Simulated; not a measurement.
**BP2H3: nudged elastic band**

BP2H3, computed with RKS PBE-D4/def2-SVP.

One setting was made poor on purpose. It belongs to a series of runs on one base structure; here: band between the two ends. Figures and captions count atoms from 1; the log counts them from 0 in places.

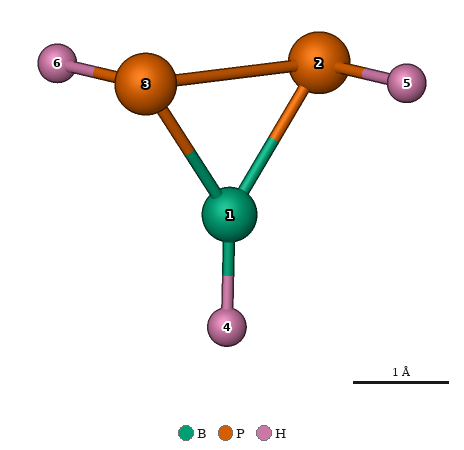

*The starting structure (ball-and-stick view, seen at a tilt; atoms are numbered from 1 in the order of the input).*

Bond lengths as drawn: B–H 1.21 Å, B–P 1.90 Å, H–P 1.44 Å and P–P 2.30 Å.

**Key numbers**

| quantity | value |
| --- | --- |
| outcome | converged |
| highest image above the start | 0.456 eV |
| highest image above the end | 0.630 eV |
| hardware | 1 thread of Arm Neoverse V2, 128 GiB of memory available, shared host |
| wall time | 28 s |
| peak memory | 0.11 GiB |

**Remarks**

A deliberately poor setting: few images. Whether the highest image is a saddle point, and of what order, was not checked.

**The input**
```yaml
crystal:
  periodic: [false, false, false]
  atoms:
    - { symbol: B, position_ang: [-0.640792, -0.351807, -0.351203] }
    - { symbol: P, position_ang: [0.697656, 0.968418, -0.626553] }
    - { symbol: P, position_ang: [0.449968, -0.395231, 1.202978] }
    - { symbol: H, position_ang: [-1.613531, -0.852652, -0.858305] }
    - { symbol: H, position_ang: [1.558937, 0.018501, -1.291894] }
    - { symbol: H, position_ang: [-0.410239, 0.548772, 1.878876] }
basis:
  gaussian: { orbitals: def2-SVP }
hamiltonian:
  xc: pbe
  dispersion: d4
neb:
  order_check: false
  images: 2
  f_tol: 0.05
  max_iterations: 60
  climbing: false
  final_atoms:
    - { symbol: B, position_ang: [-0.841563, -0.79166732, -0.25748144] }
    - { symbol: P, position_ang: [0.46948322, 0.52959145, 0.07228354] }
    - { symbol: P, position_ang: [0.34322263, -1.43780445, 0.94365197] }
    - { symbol: H, position_ang: [-1.8314204, -0.92458867, -0.9307981] }
    - { symbol: H, position_ang: [1.5731055, 0.87098924, -0.77073869] }
    - { symbol: H, position_ang: [0.32917105, 1.68948074, 0.89698173] }
  initial_path:
    images:
      - { positions_ang: [[-0.640792, -0.351807, -0.351203], [0.697656, 0.968418, -0.626553], [0.449968, -0.395231, 1.202978], [-1.613531, -0.852652, -0.858305], [1.558937, 0.018501, -1.291894], [-0.410239, 0.548772, 1.878876]] }
      - { positions_ang: [[-0.73287995, -0.48256477, -0.36318925], [0.62328123, 0.92514451, -0.31877071], [0.44241448, -0.57172493, 1.16152254], [-1.66099481, -0.89513868, -0.92943047], [1.51770767, 0.15344319, -1.15794105], [-0.14752961, 0.80684169, 1.56170794]] }
      - { positions_ang: [[-0.79980362, -0.62918488, -0.33194873], [0.54722364, 0.77886899, -0.0858252], [0.40683269, -0.91924942, 1.07508053], [-1.73362461, -0.91911757, -0.95359483], [1.5224305, 0.43760593, -0.98422261], [0.0989404, 1.18707794, 1.23440984]] }
      - { positions_ang: [[-0.841563, -0.79166732, -0.25748144], [0.46948322, 0.52959145, 0.07228354], [0.34322263, -1.43780445, 0.94365197], [-1.8314204, -0.92458867, -0.9307981], [1.5731055, 0.87098924, -0.77073869], [0.32917105, 1.68948074, 0.89698173]] }
```

Run as:
```bash
dft run input.yaml --threads 1 --pin off --max-ram 2048MiB --backend cpu --events-out ev --progress --plain --runs-dir out
```

**What the program printed**
```
Engine: dft, aarch64-unknown-linux-gnu
Functional definition: PBE
  parameter kappa = 0.804
  parameter beta = 0.06672455060314922
  exchange = pbe_x(kappa = kappa, mu = beta*pi^2/3)
  correlation = pbe_c(beta = beta)
742 factors; their error is unknown
mean field evaluation 1: about -19283.2537 eV, gradient 2.4e1 eV
mean field evaluation 2: about -19279.4331 eV, gradient 3.9e1 eV
mean field evaluation 4: about -19285.4157 eV, gradient 1.7e0 eV
mean field evaluation 8: about -19285.4099 eV, gradient 4.4e-2 eV
mean field -19285.40991222 eV, -708.7257421537 hartree, gradient 1.3e-5 eV, S^2 0.000000; 0 other end points of the search recorded, 0 dependent functions left out
the calculation of the forces begins
reference -19285.40993977 eV, -708.7257431660 hartree; 19, 19 occupied and 46, 46 virtual orbitals, 742 factors
742 factors; their error is unknown
mean field evaluation 16: about -19281.0076 eV, gradient 3.6e1 eV
mean field -19285.58090050 eV, -708.7320258570 hartree, gradient 5.4e-5 eV, S^2 0.000000; 0 other end points of the search recorded, 0 dependent functions left out
[... from here on the field's lines of each further geometry are left out, up to the last ...]
NEB iter   1: max|band force component| = 3.005e0 eV/Å  barrier→ = 2.4044 eV  barrier← = 2.5785 eV  Δτ_max = 0.1995 Å  (102 SCF iters)
NEB iter   2: max|band force component| = 1.888e0 eV/Å  barrier→ = 1.1793 eV  barrier← = 1.3533 eV  Δτ_max = 0.2000 Å  (60 SCF iters)
NEB iter   3: max|band force component| = 7.080e-1 eV/Å  barrier→ = 0.6347 eV  barrier← = 0.8088 eV  Δτ_max = 0.1952 Å  (60 SCF iters)
NEB iter   4: max|band force component| = 5.863e-1 eV/Å  barrier→ = 0.4795 eV  barrier← = 0.6536 eV  Δτ_max = 0.0383 Å  (58 SCF iters)
NEB iter   5: max|band force component| = 3.632e-1 eV/Å  barrier→ = 0.4701 eV  barrier← = 0.6441 eV  Δτ_max = 0.0417 Å  (52 SCF iters)
NEB iter   6: max|band force component| = 2.002e-1 eV/Å  barrier→ = 0.4552 eV  barrier← = 0.6293 eV  Δτ_max = 0.0373 Å  (50 SCF iters)
NEB iter   7: max|band force component| = 2.183e-1 eV/Å  barrier→ = 0.4604 eV  barrier← = 0.6344 eV  Δτ_max = 0.0185 Å  (52 SCF iters)
NEB iter   8: max|band force component| = 5.335e-2 eV/Å  barrier→ = 0.4581 eV  barrier← = 0.6321 eV  Δτ_max = 0.0076 Å  (52 SCF iters)
the calculation of the forces begins
reference -19285.01864921 eV, -708.7113635032 hartree; 19, 19 occupied and 46, 46 virtual orbitals, 742 factors
742 factors; their error is unknown
mean field -19284.95385352 eV, -708.7089823056 hartree, gradient 1.6e-5 eV, S^2 0.000000; 1 other end points of the search recorded, 0 dependent functions left out
the calculation of the forces begins
reference -19284.95388070 eV, -708.7089833044 hartree; 19, 19 occupied and 46, 46 virtual orbitals, 742 factors
NEB iter   9: max|band force component| = 3.275e-2 eV/Å  barrier→ = 0.4564 eV  barrier← = 0.6304 eV  Δτ_max = 0.0000 Å  (104 SCF iters)
```

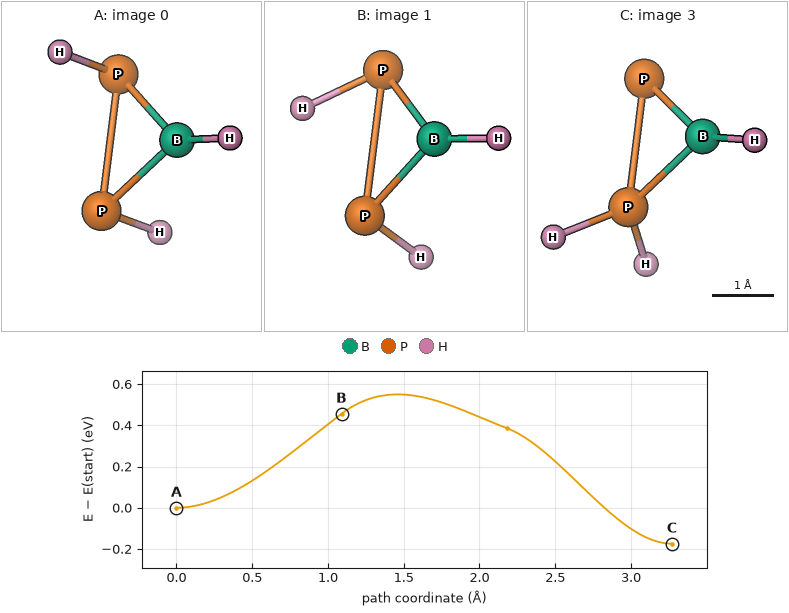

*Images of the last band (counted from 0; ball-and-stick, seen at a tilt) above the energy along the path; the line is a cubic interpolation that uses the forces.*

The highest image is number 1, 0.456 eV above the start and 0.630 eV above the end; the end lies 0.174 eV below the start. The path is 3.27 Å long. The band converged in 9 iterations.

```
Total energy: -19285.09526424 eV, -708.7141790539 hartree
Atom 0 at    -0.796241    -0.379013    -0.298838 Å, force     0.067807     0.164447    -0.046478 eV/Å
Atom 1 at     0.526834     0.947442    -0.425037 Å, force     0.113575     0.030141    -0.099395 eV/Å
Atom 2 at    -0.026990    -0.625847     1.365397 Å, force     0.087006     0.191547     0.015483 eV/Å
Atom 3 at    -1.451814    -1.068208    -1.041703 Å, force     0.068286    -0.047854     0.070348 eV/Å
Atom 4 at     1.494717     0.277881    -1.270086 Å, force    -0.057028    -0.108231    -0.252219 eV/Å
Atom 5 at     0.295493     0.783746     1.624165 Å, force    -0.279646    -0.230051     0.312261 eV/Å
Dipole moment:     0.024761     0.035619    -0.066726 e Å
this run last wrote the band of iteration 9 to [file]
```

**The last band as extended XYZ (Å, eV, eV/Å)**
```
6
Properties=species:S:1:pos:R:3:forces:R:3 image=0 energy=-19285.55161
B    -0.6408   -0.3518   -0.3512    0.0014   0.0041  -0.0009
P     0.6977    0.9684   -0.6266   -0.0010   0.0177   0.0028
P     0.4500   -0.3952    1.2030    0.0048  -0.0120   0.0045
H    -1.6135   -0.8527   -0.8583   -0.0053  -0.0073  -0.0019
H     1.5589    0.0185   -1.2919    0.0044  -0.0093  -0.0066
H    -0.4102    0.5488    1.8789   -0.0044   0.0067   0.0022
6
Properties=species:S:1:pos:R:3:forces:R:3 image=1 energy=-19285.09524
B    -0.7962   -0.3790   -0.2988    0.0678   0.1644  -0.0465
P     0.5268    0.9474   -0.4250    0.1136   0.0301  -0.0994
P    -0.0270   -0.6258    1.3654    0.0870   0.1915   0.0155
H    -1.4518   -1.0682   -1.0417    0.0683  -0.0479   0.0703
H     1.4947    0.2779   -1.2701   -0.0570  -0.1082  -0.2522
H     0.2955    0.7837    1.6242   -0.2796  -0.2301   0.3123
6
Properties=species:S:1:pos:R:3:forces:R:3 image=2 energy=-19285.16493
B    -0.8449   -0.7436   -0.2019   -0.0167  -0.1289   0.0561
P     0.2321    0.9424   -0.2335   -0.0593  -0.0301   0.0641
P     0.0721   -1.0443    1.2468   -0.0186  -0.0876  -0.0428
H    -1.5874   -1.0264   -1.1032   -0.0574   0.0502  -0.0446
H     1.4942    0.6491   -0.8777    0.0480   0.0462   0.1455
H     0.6759    1.1589    1.1235    0.1040   0.1503  -0.1784
6
Properties=species:S:1:pos:R:3:forces:R:3 image=3 energy=-19285.72568
B    -0.8416   -0.7917   -0.2575   -0.0063  -0.0046  -0.0020
P     0.4695    0.5296    0.0723    0.0010   0.0005  -0.0006
P     0.3432   -1.4378    0.9437    0.0001  -0.0026   0.0012
H    -1.8314   -0.9246   -0.9308    0.0010  -0.0001   0.0008
H     1.5731    0.8710   -0.7707    0.0037   0.0024  -0.0016
H     0.3292    1.6895    0.8970    0.0006   0.0044   0.0021
```
